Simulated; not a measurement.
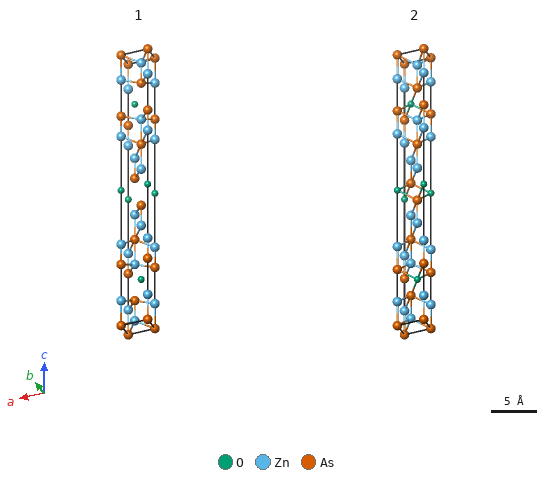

Two geometries of crystalline Zn4As3O (a generated structure, set up in R-3m), drawn at one scale. One is the start of a relaxation, the other its converged end. A ball-and-stick model of the conventional cell (3 times the calculation's cell), seen from a free direction. Lengths and directions refer to the drawn axes.

Level of theory: DFT, PAW plane waves, PBE. Set-up: plane-wave cutoff 420 eV; k-point mesh 5 × 5 × 5; occupations fermi dirac; smearing width 0.1 eV; no spin polarisation; cell and atoms relaxed; at most 40 steps.

### Which of the two is the end point?

Structure 2 is the relaxed one. The largest moves relative to the cell, 0.59 Å, are those of As atoms. By element the largest moves are As 0.59 Å, Zn 0.28 Å. O stays in place. The drawn cell changes as follows: a = b 3.981 → 3.947 Å (−0.8 %), c 31.372 → 31.402 Å (+0.1 %); the volume changes by −1.6 %. Some distances before and after: As–O 2.957 → 2.611 Å, As–Zn 2.341 → 2.655 Å, As–Zn 2.348 → 2.566 Å, As–Zn 2.517 → 2.626 Å. Bond angles that change, for instance: Zn–As–Zn 78.2° → 62.6°, As–Zn–As 101.8° → 117.4°, Zn–As–Zn 115.9° → 100.5°. The space group stays R-3m (No. 166). After 8 accepted moves (11 points after the start) the energy has fallen by 163 meV per atom. Largest force component: 2.1 eV/Å at the start, 0.0018 eV/Å at the end. The pressure goes from 7.81 to 0.00 GPa. The line search rejected the trial step at point 7 of the run, counted from 0. At 2 points the geometry stayed and the basis and grid were re-selected for the new cell (energy shift of 0.2 meV per atom at most each time). Cost: 89 s on 1 thread of Intel(R) Xeon(R) Platinum 8488C (Sapphire Rapids) (shared host), peak memory 0.55 GiB.
